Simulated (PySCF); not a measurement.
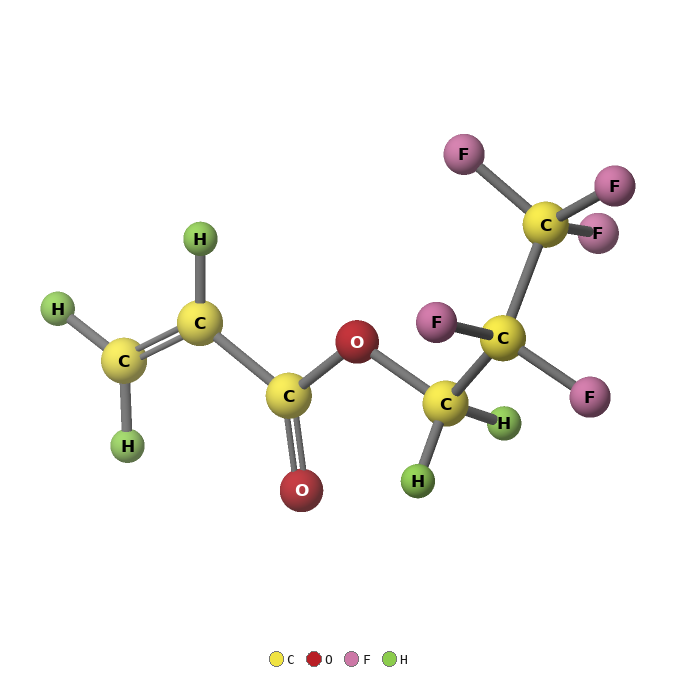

A ball-and-stick model of a molecule. Multiple sticks mark multiple bonds (one Kekulé form).

Which formula does it have?

Answer. C₆H₅F₅O₂, 18 atoms: 6 carbon, 5 hydrogen, 5 fluorine and 2 oxygen.

Name some functional groups or characteristic bonds that it holds.

Answer. Among them: ester, alkene, C–F bond.

The parts below concern this one geometry. Atoms keep their numbers from picture to picture. Computed geometry: PBE0-D3(BJ)/def2-SVP optimisation. No frequency run is at hand to confirm it as a minimum.

Shape

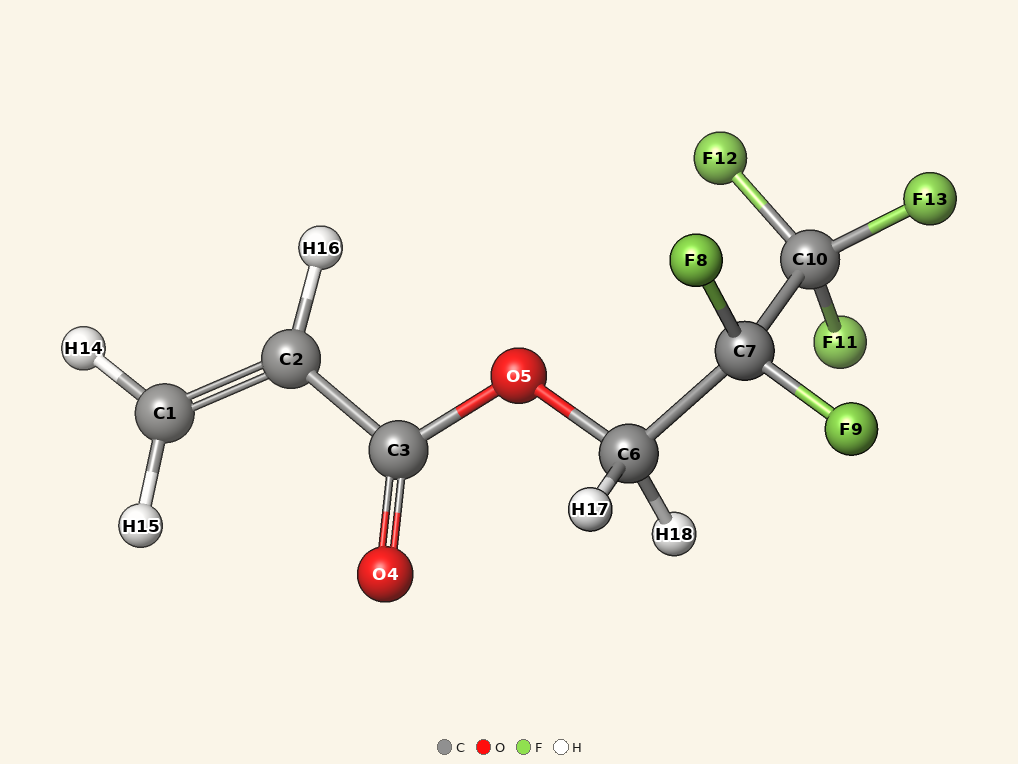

No frequency run is at hand to confirm it as a minimum.

Estimate the angles C1–C2–C3, C3–O5–C6, O4–C3–O5, O5–C6–C7, O5–C6–H18, C6–C7–F8, C6–C7–C10, C7–C6–H18, C7–C10–F11, C7–C10–F12, F9–C7–C10, F11–C10–F12.

```json
{"angle": "C1–C2–C3", "degrees": "120.2"}
{"angle": "C3–O5–C6", "degrees": "115.4"}
{"angle": "O4–C3–O5", "degrees": "122.6"}
{"angle": "O5–C6–C7", "degrees": "108.6"}
{"angle": "O5–C6–H18", "degrees": "111.3"}
{"angle": "C6–C7–F8", "degrees": "110.8"}
{"angle": "C6–C7–C10", "degrees": "115.5"}
{"angle": "C7–C6–H18", "degrees": "109.4"}
{"angle": "C7–C10–F11", "degrees": "109.8"}
{"angle": "C7–C10–F12", "degrees": "110.9"}
{"angle": "F9–C7–C10", "degrees": "107.3"}
{"angle": "F11–C10–F12", "degrees": "108.8"}
```

Charges

The questions are on Hirshfeld charges. No frequency run is at hand to confirm it as a minimum. Level of theory: PBE0/pcSseg-1 in acetonitrile (IEF-PCM) (PySCF 2.14.0).

List the Hirshfeld charges.

```csv
atom,value (e)
C1,−0.04
C2,−0.06
C3,0.21
O4,−0.27
O5,−0.10
C6,−0.02
C7,0.16
F8,−0.09
F9,−0.08
C10,0.24
F11,−0.08
F12,−0.08
F13,−0.09
H14,0.08
H15,0.06
H16,0.06
H17,0.06
H18,0.06
```

NMR shielding

The questions are on isotropic NMR shieldings of the F atoms. No frequency run is at hand to confirm it as a minimum. Properties computed with GIAO PBE0/pcSseg-1 NMR shielding, non-relativistic, IEF-PCM methanol (PySCF 2.14.0).

Give the isotropic NMR shieldings of the F atoms atom by atom.

```json
{"atom": "F8", "σ (ppm)": "317.6"}
{"atom": "F9", "σ (ppm)": "319.9"}
{"atom": "F11", "σ (ppm)": "272.5"}
{"atom": "F12", "σ (ppm)": "271.1"}
{"atom": "F13", "σ (ppm)": "279.2"}
```

Bond orders

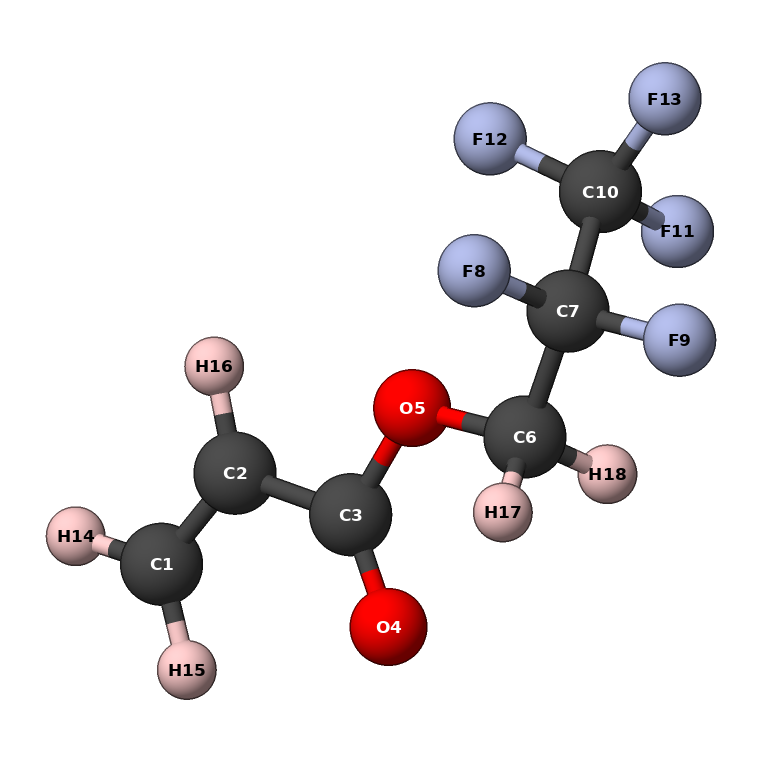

Every bond is drawn as one stick. No frequency run is at hand to confirm it as a minimum. Level of theory: PBE0/pcSseg-1 in acetonitrile (IEF-PCM) (PySCF 2.14.0).

List the Mayer bond orders of C1–C2, C2–C3, C3–O4, C3–O5, O5–C6, C6–C7, C7–F8, C7–F9, C7–C10, C10–F11, C10–F12, C10–F13 (bonds between heavy atoms, one of each equivalent set).

```csv
bond,Mayer order,length (Å)
C1–C2,1.91,1.334
C2–C3,0.99,1.478
C3–O4,1.92,1.203
C3–O5,1.04,1.349
O5–C6,0.86,1.405
C6–C7,0.98,1.511
C7–F8,0.97,1.344
C7–F9,0.94,1.347
C7–C10,0.90,1.544
C10–F11,1.01,1.332
C10–F12,1.03,1.323
C10–F13,1.02,1.325
```

Electronic properties

No frequency run is at hand to confirm it as a minimum. Properties computed with PBE0/pcSseg-1 in methanol (IEF-PCM) (PySCF 2.14.0).

Computed properties:

- dipole moment: 2.42 D
- HOMO energy (Kohn–Sham orbital): −8.43 eV
- LUMO energy (Kohn–Sham orbital): −1.60 eV
- HOMO–LUMO gap: 6.83 eV

Wall-clock times with 18 atoms in the input: PBE0/pcSseg-1 NMR shielding (2 runs), 83 to 88 s each; PBE0-D3(BJ)/def2-SVP geometry optimisation, 4 min. They ran on one thread (processor not recorded). This isn't a like-for-like benchmark.
